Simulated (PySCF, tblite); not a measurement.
**C₃H₁₁B₂N: geometry, infrared bands and NMR shifts**

What infrared bands and NMR shifts should C₃H₁₁B₂N (`CBCB(C)N`) show?

Programs: tblite 0.8.0 and PySCF 2.14.0, with density-fitted response routines of our own. Each step states its level of theory. These are calculated values for one molecule in the gas phase, unless marked as measured. Atoms are numbered from 0 throughout.

## Step 1: The starting structure

17 atoms, charge 0, multiplicity 1; geometry from: force field or distance geometry start.

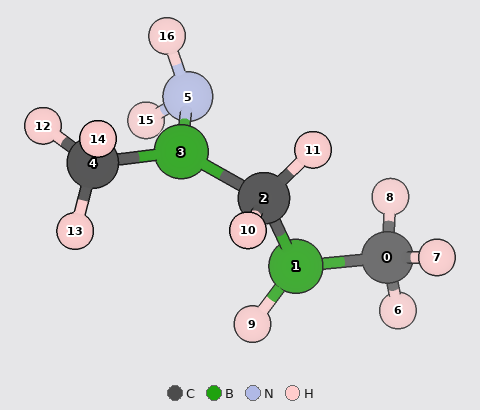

As it starts; carbon dark grey, boron green, nitrogen light blue, hydrogen pink, atoms numbered.

## Step 2: Geometry optimisation with GFN2-xTB

Job settings and geometry (Å):

```
{"job": {"kind": "relax", "xc": "GFN2-xTB", "basis": "xTB"}, "charge": 0, "multiplicity": 1}
C      2.723400     0.515100    -0.121200
B      1.436100    -0.419400    -0.237100
C      0.361700    -0.451500     0.935900
B     -1.050600     0.066500     0.366500
C     -2.292200    -0.937600     0.325800
N     -1.205900     1.500600    -0.094700
H      3.346000     0.399300    -1.028700
H      3.311100     0.248700     0.782800
H      2.392900     1.572000    -0.038800
H      1.290300    -1.104800    -1.179100
H      0.254600    -1.488600     1.309400
H      0.665200     0.206300     1.770700
H     -3.184800    -0.412500    -0.082900
H     -2.038000    -1.800800    -0.334200
H     -2.525100    -1.289900     1.343200
H     -1.522800     1.474600    -1.074100
H     -1.968800     1.934000     0.472800
```

Run with:

```sh
OMP_NUM_THREADS=1 python probes_run.py task.json out
```

This one command runs all jobs of the session in turn.

The log of the run:

```text
step      E/eV     max force
  0    -473.07724    1.196
  1    -473.17540    0.733
  2    -473.24455    0.379
  3    -473.25311    0.213
  4    -473.25769    0.144
  5    -473.25952    0.152
  6    -473.26459    0.167
  7    -473.26737    0.125
  8    -473.26951    0.117
  9    -473.27096    0.113
 10    -473.27294    0.122
 11    -473.27510    0.129
 12    -473.27707    0.105
 13    -473.27877    0.106
 14    -473.28096    0.137
 15    -473.28448    0.182
 16    -473.28988    0.241
 17    -473.29772    0.345
 18    -473.30994    0.550
 19    -473.33198    0.623
 20    -473.37209    0.757
 21    -473.41566    1.474
 22    -473.39565    2.059
 23    -473.52240    0.882
 24    -473.60896    0.728
 25    -473.77434    1.062
 26    -473.83845    1.003
 27    -473.95862    1.021
 28    -473.98981    1.219
 29    -474.02118    0.881
 30    -474.05271    0.407
 31    -474.08708    0.538
 32    -474.12062    0.744
 33    -474.14626    0.573
 34    -474.16708    0.278
 35    -474.17607    0.170
 36    -474.18071    0.287
 37    -474.18515    0.280
 38    -474.18891    0.198
 39    -474.19282    0.117
 40    -474.19442    0.155
 41    -474.19643    0.159
 42    -474.19804    0.134
 43    -474.19987    0.098
 44    -474.20150    0.091
 45    -474.20303    0.107
 46    -474.20473    0.098
 47    -474.20698    0.107
 48    -474.20918    0.089
 49    -474.21046    0.064
 50    -474.21095    0.050
 51    -474.21125    0.043
 52    -474.21166    0.047
 53    -474.21209    0.049
 54    -474.21251    0.050
 55    -474.21291    0.047
 56    -474.21341    0.052
 57    -474.21402    0.063
 58    -474.21464    0.069
 59    -474.21523    0.071
 60    -474.21589    0.071
 61    -474.21675    0.077
 62    -474.21781    0.082
 63    -474.21880    0.062
 64    -474.21953    0.063
 65    -474.22018    0.064
 66    -474.22098    0.060
 67    -474.22189    0.085
 68    -474.22271    0.092
 69    -474.22340    0.075
 70    -474.22420    0.090
 71    -474.22530    0.091
 72    -474.22665    0.091
 73    -474.22778    0.076
 74    -474.22844    0.064
 75    -474.22890    0.074
 76    -474.22950    0.079
 77    -474.23044    0.088
 78    -474.23181    0.105
 79    -474.23335    0.091
 80    -474.23469    0.069
 81    -474.23556    0.112
 82    -474.23556    0.160
 83    -474.23690    0.113
 84    -474.23756    0.089
 85    -474.23852    0.064
 86    -474.23924    0.061
 87    -474.24017    0.081
 88    -474.24115    0.069
 89    -474.24209    0.098
 90    -474.24282    0.147
 91    -474.24347    0.091
 92    -474.24406    0.075
 93    -474.24470    0.058
 94    -474.24525    0.057
 95    -474.24653    0.079
 96    -474.24795    0.078
 97    -474.24935    0.065
 98    -474.25009    0.097
 99    -474.25033    0.075
100    -474.25075    0.041
101    -474.25106    0.056
102    -474.25135    0.060
103    -474.25152    0.037
104    -474.25163    0.023
105    -474.25170    0.020
106    -474.25178    0.021
107    -474.25185    0.024
108    -474.25192    0.021
109    -474.25200    0.021
110    -474.25210    0.029
111    -474.25221    0.031
112    -474.25233    0.025
113    -474.25244    0.026
114    -474.25254    0.027
115    -474.25264    0.024
116    -474.25275    0.035
117    -474.25284    0.045
118    -474.25298    0.037
119    -474.25322    0.030
120    -474.25341    0.035
121    -474.25371    0.046
122    -474.25402    0.048
123    -474.25445    0.046
124    -474.25492    0.059
125    -474.25508    0.106
126    -474.25550    0.044
127    -474.25569    0.029
128    -474.25592    0.026
129    -474.25619    0.040
130    -474.25650    0.046
131    -474.25668    0.033
132    -474.25672    0.029
133    -474.25681    0.019
134    -474.25687    0.026
135    -474.25698    0.028
136    -474.25705    0.025
137    -474.25713    0.015
138    -474.25718    0.017
139    -474.25724    0.017
140    -474.25728    0.012
141    -474.25730    0.010
```

Step by step: (not every step is listed)

```
step  energy from step 0 (eV)  largest force (eV/Å)
   0                   0.0000                1.1963
   1                  -0.0982                0.7333
   2                  -0.1673                0.3794
   3                  -0.1759                0.2126
   4                  -0.1805                0.1436
   5                  -0.1823                0.1518
   6                  -0.1873                0.1674
   7                  -0.1901                0.1249
   8                  -0.1923                0.1168
  20                  -0.2948                0.7573
  32                  -1.0434                0.7443
  44                  -1.1243                0.0908
  56                  -1.1362                0.0518
  68                  -1.1455                0.0918
  80                  -1.1574                0.0690
  92                  -1.1668                0.0752
 104                  -1.1744                0.0232
 116                  -1.1755                0.0348
 128                  -1.1787                0.0258
 136                  -1.1798                0.0252
 137                  -1.1799                0.0154
 138                  -1.1799                0.0172
 139                  -1.1800                0.0171
 140                  -1.1800                0.0124
 141                  -1.1801                0.0099
```

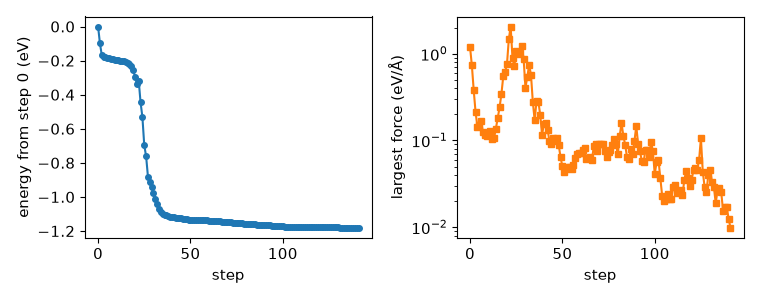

Energy and largest force along the relaxation.

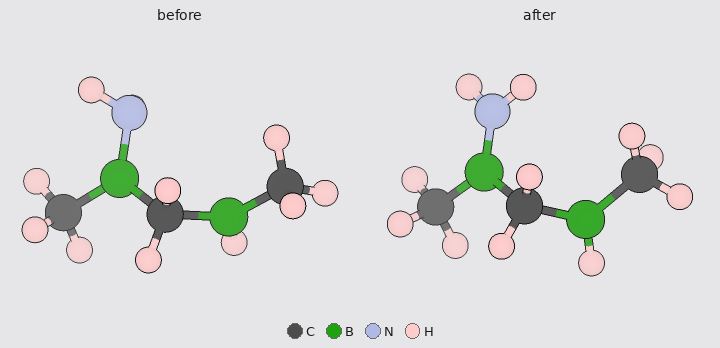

The geometry before (left) and after (right).

Distances of close pairs at the start and the end, largest changes first:

```
  bond  before (Å)  after (Å)  change (Å)
 B3–N5       1.514      1.385      -0.129
N5–H16       1.045      1.006      -0.039
 B1–C2       1.591      1.561      -0.030
C4–H13       1.116      1.088      -0.028
C4–H12       1.113      1.088      -0.025
N5–H15       1.030      1.006      -0.024
 C0–H8       1.110      1.088      -0.023
 C0–H7       1.111      1.089      -0.021
```

The end geometry stands in the next job.

## Step 3: Vibrational analysis with GFN2-xTB

Job settings and geometry (Å):

```
{"job": {"kind": "ir", "xc": "GFN2-xTB", "basis": "xTB"}, "charge": 0, "multiplicity": 1}
C      2.365758     0.543444    -0.380932
B      1.399908    -0.621094     0.066955
C      0.325710    -0.410226     1.179942
B     -1.019234     0.063860     0.445689
C     -2.182077    -0.966453     0.122500
N     -1.154338     1.395805     0.090656
H      2.173108     0.809368    -1.420556
H      3.405750     0.220745    -0.349507
H      2.285935     1.451461     0.212470
H      1.467349    -1.649374    -0.498078
H      0.120915    -1.326513     1.730402
H      0.619902     0.359101     1.893652
H     -2.989557    -0.531713    -0.463644
H     -1.798567    -1.823236    -0.427371
H     -2.622685    -1.361736     1.036295
H     -0.440702     2.086551     0.250882
H     -1.964174     1.772039    -0.373196
```

The log of the run:

```text
mode    cm-1     km/mol
  1      30.6      0.23
  2      55.7      1.89
  3      73.3      0.49
  4      83.5      1.33
  5     161.8      0.78
  6     256.8      0.81
  7     331.4      0.27
  8     355.1      0.31
  9     411.4      2.30
 10     546.6      7.74
 11     599.7    180.10
 12     622.4      9.64
 13     706.7      3.97
 14     796.5      6.00
 15     798.1      4.96
 16     822.8     53.13
 17     838.2      9.51
 18     870.1     98.97
 19     877.5      3.41
 20     954.7     22.42
 21    1008.3     12.37
 22    1079.9     48.43
 23    1106.9    252.26
 24    1153.7    304.06
 25    1198.1    182.18
 26    1375.3    169.42
 27    1384.1     16.49
 28    1395.1     42.56
 29    1488.6      0.74
 30    1494.8      0.73
 31    1501.6      2.11
 32    1501.8      1.22
 33    1509.4      0.52
 34    1541.9    116.78
 35    2594.8    168.78
 36    2986.5     45.94
 37    2996.0     34.99
 38    3007.3     27.64
 39    3014.7     40.07
 40    3015.4     63.92
 41    3021.0     64.50
 42    3027.9     49.89
 43    3034.3     25.55
 44    3482.3      0.02
 45    3519.7      2.70
```

The strongest bands and the atoms that carry them (share of the mass-weighted mode):

```
cm⁻¹  km/mol                                 atoms
 600   180.1           H15 52 %, H16 24 %, N5 21 %
 870    99.0  H14 26 %, B3 14 %, C4 13 %, H13 13 %
1107   252.3           H11 36 %, H10 36 %, C2 20 %
1154   304.1                               B3 57 %
1198   182.2                      B1 49 %, H9 22 %
1375   169.4                      B3 56 %, N5 12 %
1542   116.8           H16 37 %, H15 37 %, N5 19 %
2595   168.8                               H9 92 %
```

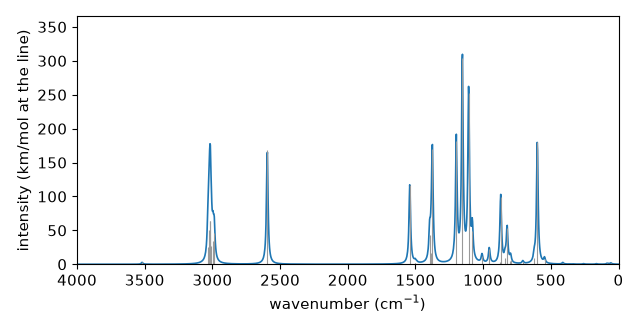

The infrared spectrum from these modes, unscaled. Lines are broadened to a width of 14 cm⁻¹ (Lorentzian).

## Step 4: NMR shieldings: PBE0/pcSseg-1

The job, as its differences from that of step 3:

```diff
@@ -1,2 +1,2 @@
-{"job": {"kind": "ir", "xc": "GFN2-xTB", "basis": "xTB"}, "charge": 0, "multiplicity": 1}
+{"job": {"kind": "nmr", "xc": "PBE0", "basis": "pcSseg-1"}, "charge": 0, "multiplicity": 1}
 C      2.365758     0.543444    -0.380932
```

Method: GIAO PBE0/pcSseg-1 NMR shielding, non-relativistic, gas phase.

The log of the run:

```text
coarse grid: 13312 points
cycle   1  E = -225.0204319811  dE =  3.609e-01  |g| = 5.997e-01  |ddm| = 3.404e+00
cycle   2  E = -225.0030288468  dE =  1.740e-02  |g| = 6.639e-01  |ddm| = 1.049e+00
cycle   3  E = -225.1137722734  dE = -1.107e-01  |g| = 3.815e-02  |ddm| = 5.703e-01
cycle   4  E = -225.1139851084  dE = -2.128e-04  |g| = 2.653e-02  |ddm| = 5.213e-02
cycle   5  E = -225.1141405227  dE = -1.554e-04  |g| = 4.418e-03  |ddm| = 1.865e-02
cycle   6  E = -225.1141449430  dE = -4.420e-06  |g| = 1.292e-03  |ddm| = 4.857e-03
final grid: 126128 points
cycle   7  E = -225.1417106730  dE = -3.826e-05  |g| = 9.380e-03  |ddm| = 2.554e-02
cycle   8  E = -225.1417045335  dE =  6.140e-06  |g| = 1.078e-02  |ddm| = 1.590e-02
cycle   9  E = -225.1417326611  dE = -2.813e-05  |g| = 5.539e-04  |ddm| = 8.288e-03
cycle  10  E = -225.1417327250  dE = -6.397e-08  |g| = 2.055e-04  |ddm| = 5.128e-04
cycle  11  E = -225.1417327337  dE = -8.697e-09  |g| = 4.061e-05  |ddm| = 1.502e-04
cycle  12  E = -225.1417327341  dE = -4.013e-10  |g| = 1.307e-05  |ddm| = 4.222e-05
converged SCF energy = -225.1417327341

GIAO shielding tensors (ppm)
atom      isotropic    diamagn.    paramagn.     s11        s22        s33       span
  0 C      169.739     252.605     -82.866    149.557    176.630    183.029     33.471
  1 B       15.683     191.647    -175.964    -62.786    -15.447    125.282    188.068
  2 C      145.598     255.869    -110.271     92.745    161.078    182.971     90.226
  3 B       57.995     192.993    -134.998     23.737     37.139    113.109     89.372
  4 C      178.389     252.004     -73.615    166.982    173.116    195.068     28.086
  5 N      154.712     318.663    -163.951     68.154    192.070    203.913    135.759
  6 H       30.811      31.230      -0.419     27.400     29.130     35.905      8.505
  7 H       30.569      28.724       1.845     26.668     28.404     36.634      9.966
  8 H       30.727      32.673      -1.945     27.636     30.818     33.728      6.091
  9 H       24.050      31.206      -7.155     17.994     26.294     27.863      9.870
 10 H       29.497      32.620      -3.123     26.691     29.068     32.734      6.043
 11 H       29.902      33.363      -3.461     27.066     28.813     33.826      6.760
 12 H       31.726      30.905       0.821     27.613     29.918     37.648     10.034
 13 H       31.104      31.701      -0.597     27.285     29.583     36.444      9.159
 14 H       31.153      29.697       1.456     27.692     28.875     36.893      9.202
 15 H       27.831      33.567      -5.736     22.535     26.550     34.409     11.873
 16 H       27.814      31.591      -3.777     22.880     25.188     35.375     12.495
```

Wall time 32 s (1 thread of Intel Xeon at 2.70GHz, shared host); peak memory 0.73 GiB.

Shifts follow as δ = σ(reference) − σ, with reference shieldings (ppm) from runs at the same level and on the same kind of geometry: ¹H TMS 31.72, ¹³C TMS 186.9, ¹⁵N NH3 267.7, ¹¹B BF3·OEt2 100.1. The references are single molecules in the gas phase, so shifts against H2O, NH3, PH3, H3PO4 or CFCl3 are not on the usual liquid scales and can be off by tens of ppm. Atoms listed in one row are averaged.

```
        atoms                              environment  σ (ppm)  δ (ppm)  δ scaled to CDCl3
           C2                    sp3 CH2 bonded to 2 B    145.6     41.3               38.4
           C0                methyl carbon bonded to B    169.7     17.2               14.9
           C4                methyl carbon bonded to B    178.4      8.5                6.4
           H9        hydrogen on a boron bonded to 2 C    24.05     7.67                  –
     H15, H16       hydrogen on a nitrogen bonded to B    27.82     3.89                  –
     H10, H11     hydrogen on an sp3 CH2 bonded to 2 B    29.70     2.02               2.01
   H6, H7, H8  hydrogen on a methyl carbon bonded to B    30.70     1.01               1.06
H12, H13, H14  hydrogen on a methyl carbon bonded to B    31.33     0.39               0.47
           B1                   boron bonded to 2 C, H     15.7     84.4                  –
           B3                   boron bonded to 2 C, N     58.0     42.1                  –
           N5                nitrogen bonded to B, 2 H    154.7    113.0                  –
```

The scaled column applies a straight-line fit of computed shieldings to shifts measured in CDCl3 (root-mean-square error 0.16 ppm for H, 1.9 ppm for C).

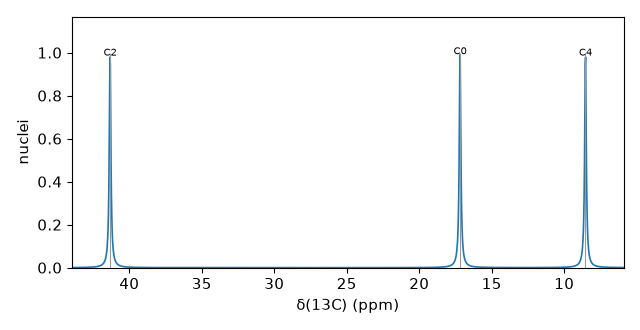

¹³C lines at the computed shifts, without couplings. Lines are broadened to a width of 0.13 ppm (Lorentzian).

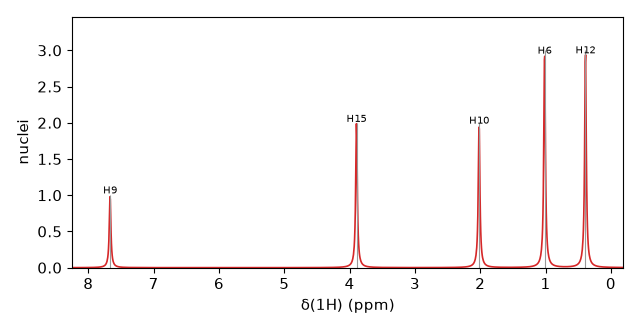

¹H lines at the computed shifts, without couplings. Lines are broadened to a width of 0.03 ppm (Lorentzian).

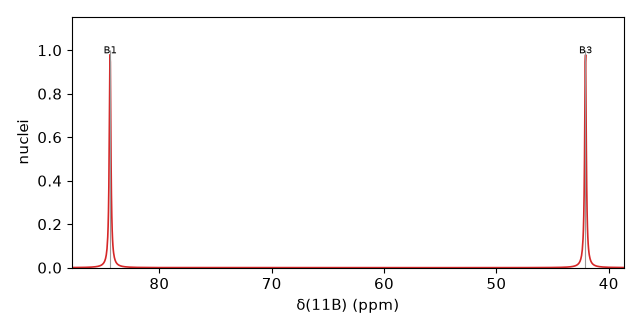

¹¹B lines at the computed shifts, without couplings. Lines are broadened to a width of 0.17 ppm (Lorentzian).

The run also stored atomic charges by several schemes (e):

```
atoms  Mulliken    IAO  Hirshfeld  ESP fit
   C0     -0.51  -0.58      -0.20    -0.71
   B1      0.27   0.20       0.17     0.66
   C2     -0.59  -0.55      -0.22    -0.78
   B3      0.38   0.30       0.18     0.78
   C4     -0.50  -0.58      -0.20    -0.69
   N5     -0.43  -0.53      -0.23    -1.08
```

Mulliken charges:

C0 -0.51; B1 0.27; C2 -0.59; B3 0.38; C4 -0.50; N5 -0.43; H6 0.13; H7 0.13; H8 0.10; H9 0.02; H10 0.14; H11 0.12; H12 0.10; H13 0.13; H14 0.13; H15 0.19; H16 0.19

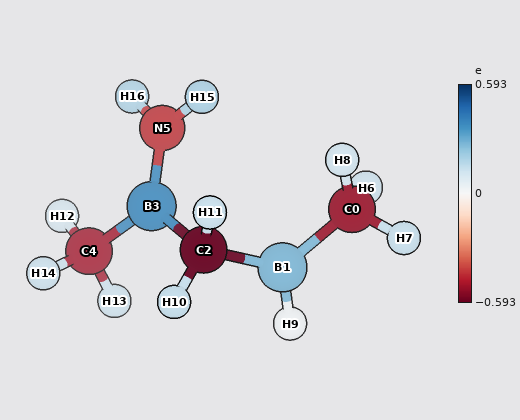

Mulliken charges, as colours on the atoms.

Mayer bond orders: C0–B1 1.05, B1–C2 1.04, C2–B3 0.94, B3–C4 1.03, B3–N5 1.37.

## Step 5: Outcome

| quantity | value |
| --- | --- |
| strongest single infrared mode (GFN2-xTB) | 1154 cm⁻¹, 304 km/mol |
| zero-point energy (GFN2-xTB) | 89.5 kcal/mol |
| ¹³C shifts against TMS (PBE0/pcSseg-1) | 41.3, 17.2, 8.5 ppm |
| ¹H shifts against TMS (PBE0/pcSseg-1, means over atoms taken as alike) | 7.67, 3.89, 2.02, 1.01, 0.39 ppm |
| ¹¹B shifts against BF3·OEt2 (PBE0/pcSseg-1) | 84.4, 42.1 ppm |
| ¹⁵N shifts against NH3 (PBE0/pcSseg-1) | 113.0 ppm |

What this shows: The optimisation took 141 steps and gained 1.180 eV; among the close pairs (by a distance rule), B3–N5 changed most, from 1.514 to 1.385 Å. No mode is imaginary among the 45: a minimum at this level. The strongest single mode, at 1154 cm⁻¹, moves mainly B3. GFN2-xTB is a fitted tight-binding method: band positions and strengths are rough. Its intensities can rank the bands wrongly. At PBE0/pcSseg-1: Shielding is most anisotropic at B1 (span 188 ppm, paramagnetic term -176 ppm).
